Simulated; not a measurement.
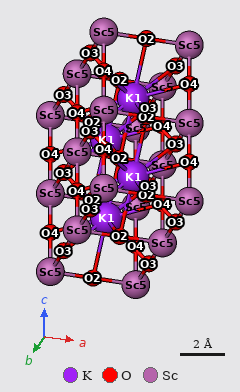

Starting structure of a crystal of KScO3 (a generated structure, set up in Pm-3m). The picture is a ball-and-stick view of the cell of the calculation, repeated 1 × 2 × 2 with one cell outlined, seen from a free direction.

The start is a swapped structure.

These are results of DFT, PAW plane waves, r2SCAN, not measurements.

The input:
```yaml
crystal:
  lattice:
    - [4.10519, 0.0, 0.0]
    - [0.0, 4.10519, 0.0]
    - [0.0, 0.0, 4.10519]
  atoms:
    - { symbol: K, position: [0.5, 0.5, 0.5] }
    - { symbol: O, position: [0.5, 0.0, 0.0] }
    - { symbol: O, position: [0.0, 0.5, 0.0] }
    - { symbol: O, position: [0.0, 0.0, 0.5] }
    - { symbol: Sc, position: [0.0, 0.0, 0.0] }
  symmetry: { tolerance: 0.0003 }
kpoints:
  mp_grid: { grid: [8, 8, 8], shift: [0, 0, 0] }
magnetization:
  spin_polarized: false
scf:
  occupations: { method: fermi_dirac }
  lower_state_search: "off"
hamiltonian:
  pseudopotentials: { kind: paw }
  xc: r2scan
basis:
  ecutwfc: 500
  fft_grid_basis: typed
relax:
  max_steps: 60
  cell: { p_target: 0.0 }
output:
  forces: true
  stress: true
  eigenvalues: true
  bader: true
  populations: true
  elf: true
  write_potential: true
  volumetric_format: npy
  dos:
    e_range: [-12, 8]
    de: 0.05
    projected: { site_lists: { K: [K], O: [O], Sc: [Sc] } }
  write_density: true
checkpoint:
  read: saved_state
```

Launched with:
```bash
dft run input.yaml --threads 2 --pin off --max-ram 3584MiB --backend cpu --events-out ev --progress --plain --runs-dir out
```

What does the optimiser find from here?

Over 2 accepted moves (3 points after the start) the energy falls by 6.5 meV per atom. All forces vanish by symmetry, so only the cell relaxes. The pressure goes from 4.10 to 0.02 GPa. At 1 point the geometry stayed and the basis and grid were re-selected for the new cell (energy shift of 0.2 meV per atom at most each time). The atoms keep their places relative to the cell (all moves are under 0.005 Å). Cell: a = b = c 4.105 → 4.156 Å (+1.2 %). Volume +3.8 %. Among the contacts that change: K1–Sc5 3.555 → 3.599 Å, K1–O2 2.903 → 2.939 Å, O2–Sc5 2.053 → 2.078 Å. The space group stays Pm-3m (No. 221).

Step by step:

```json
{"step": "0", "E − E(0), meV/atom": "0.00", "pressure, GPa": "4.10", "volume, Å³/atom": "13.837", "note": ""}
{"step": "1", "E − E(0), meV/atom": "-6.18", "pressure, GPa": "0.58", "volume, Å³/atom": "14.283", "note": ""}
{"step": "2", "E − E(0), meV/atom": "-6.29", "pressure, GPa": "0.03", "volume, Å³/atom": "14.359", "note": ""}
{"step": "3", "E − E(0), meV/atom": "-6.52", "pressure, GPa": "0.02", "volume, Å³/atom": "14.359", "note": "same geometry, new basis"}
```

The structure at the end:

```
CELL_PARAMETERS angstrom
4.15617 0.00000 0.00000
0.00000 4.15617 0.00000
0.00000 0.00000 4.15617
ATOMIC_POSITIONS crystal
K 0.50000 0.50000 0.50000
O 0.50000 0.00000 0.00000
O 0.00000 0.50000 0.00000
O 0.00000 0.00000 0.50000
Sc 0.00000 0.00000 0.00000
```

The end point in the same view:

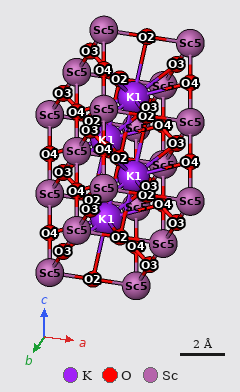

Timing: the run behind this (5 atoms in its input) needed 30 s of wall time on 2 threads of Arm Neoverse V2, with a peak memory of 0.56 GiB. The host was shared with other jobs. The program was a development build.
